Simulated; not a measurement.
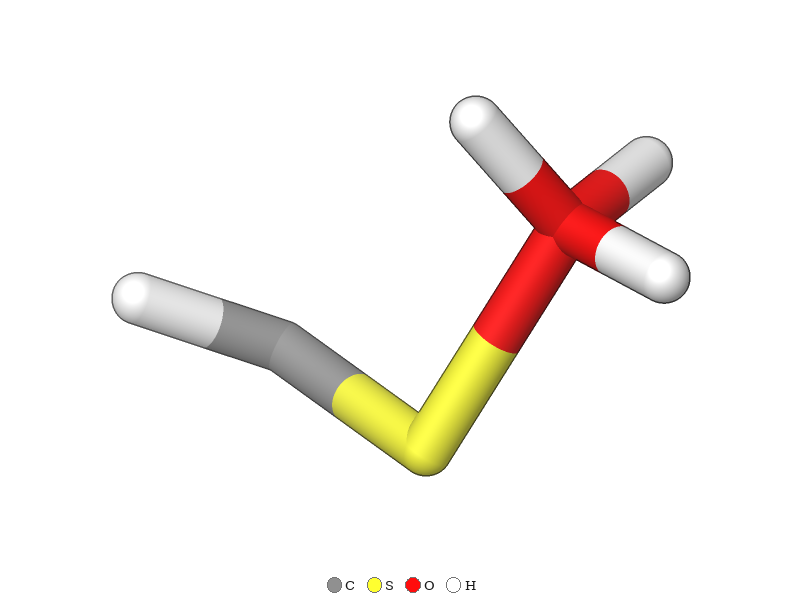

The structure as it stands in the input.

Input:

```yaml
crystal:
  periodic: [false, false, false]
  atoms:
    - {symbol: C, position_ang: [1.263027, -1.245329, 0.321928]}
    - {symbol: S, position_ang: [1.035017, 0.135555, -0.566975]}
    - {symbol: O, position_ang: [-0.695948, 0.456801, -0.267196]}
    - {symbol: H, position_ang: [-1.238694, -0.300358, -0.537449]}
    - {symbol: H, position_ang: [-0.919547, 1.218118, -0.825139]}
    - {symbol: H, position_ang: [-0.870446, 0.686529, 0.658911]}
    - {symbol: H, position_ang: [1.572878, -0.956602, 1.293643]}
basis:
  gaussian: {orbitals: def2-SVP}
hamiltonian: {xc: pbe, dispersion: d4}
relax: {f_tol: 0.03, max_steps: 250}
```

It was started with:

```sh
dft run in.yaml --threads 2 --pin off --events-out ev --progress --plain --max-ram 4352MiB
```

What the program printed (its end):

```
738 factors; their error is unknown
mean field -13967.18235916 eV, -513.2844844030 hartree, gradient 5.3e-6 eV, S^2 0.000000; 1 other end points of the search recorded, 0 dependent functions left out
the calculation of the forces begins
reference -13967.18238474 eV, -513.2844853431 hartree; 17, 17 occupied and 49, 49 virtual orbitals, 738 factors
Total energy: -13967.25950765 eV, -513.2873195576 hartree
Atom 0 at     2.090162    -1.042643     0.871678 Å, force    -0.004160    -0.007469     0.003852 eV/Å
Atom 1 at     1.795319     0.324733    -0.016078 Å, force    -0.000669     0.006862    -0.004225 eV/Å
Atom 2 at    -1.590478     0.338586    -0.676314 Å, force    -0.003058     0.007802     0.002166 eV/Å
Atom 3 at    -1.922127     0.327825     0.242037 Å, force     0.001675     0.005711    -0.006382 eV/Å
Atom 4 at    -1.781812     1.251914    -0.964056 Å, force     0.001182    -0.013667     0.003487 eV/Å
Atom 5 at     0.425667     0.405221    -0.371544 Å, force     0.000372     0.001104     0.003010 eV/Å
Atom 6 at     1.129556    -1.610922     0.991999 Å, force     0.004659    -0.000343    -0.001908 eV/Å
Dipole moment:    -0.956292     0.523831    -0.090425 e Å
```

Cost: the run behind this (7 atoms in its input) took 25 s on 2 threads of Arm Neoverse V2. The host was shared, so the time is rough. The program was a development build.
